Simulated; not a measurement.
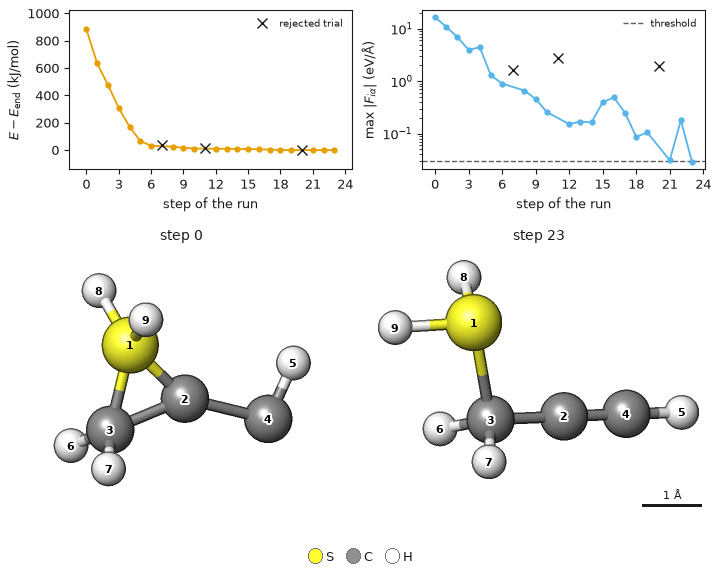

First and last geometry of a relaxation of C$_{3}$H$_{5}$S (charge +1), with the history of the run. Style: ball-and-stick. Shown at a tilt.



All numbers below come from an electronic-structure code, RKS PBE-D4/def2-SVP. (force threshold 0.03 eV/Å; at most 250 steps)

> What do the curves and the structures tell?

It converged. The atom that moves furthest after the best rigid fit is H9 (1.88 Å). By element the largest moves are H 1.88 Å, S 0.86 Å, C 0.55 Å. Some distances before and after: S1–C2 1.445 → 2.736 Å, S1–C3 1.518 → 1.917 Å, C2–C4 1.611 → 1.222 Å, C4–H5 1.060 → 1.086 Å. Bonds break: S1–C2 (1.44 → 2.74 Å). Among the angles between lasting bonds that change: C2–C4–H5 98.3° → 179.2°, S1–C3–C2 58.3° → 108.5°, C3–C2–C4 144.7° → 179.7°. After 20 accepted moves (23 points after the start) the energy has fallen by 884.3 kJ/mol. The largest force component goes from 17 to 0.028 eV/Å. The line search rejected the trial steps at points 7, 11, 20 of the run, counted from 0.

The run behind this (9 atoms in its input) took 15 s on 2 threads of Intel Xeon 6975P-C. Launch command: `dft run in.yaml --threads 2 --pin off --events-out ev --progress --plain --max-ram 4352MiB`. The host was shared, so the time is rough. The program was a development build.
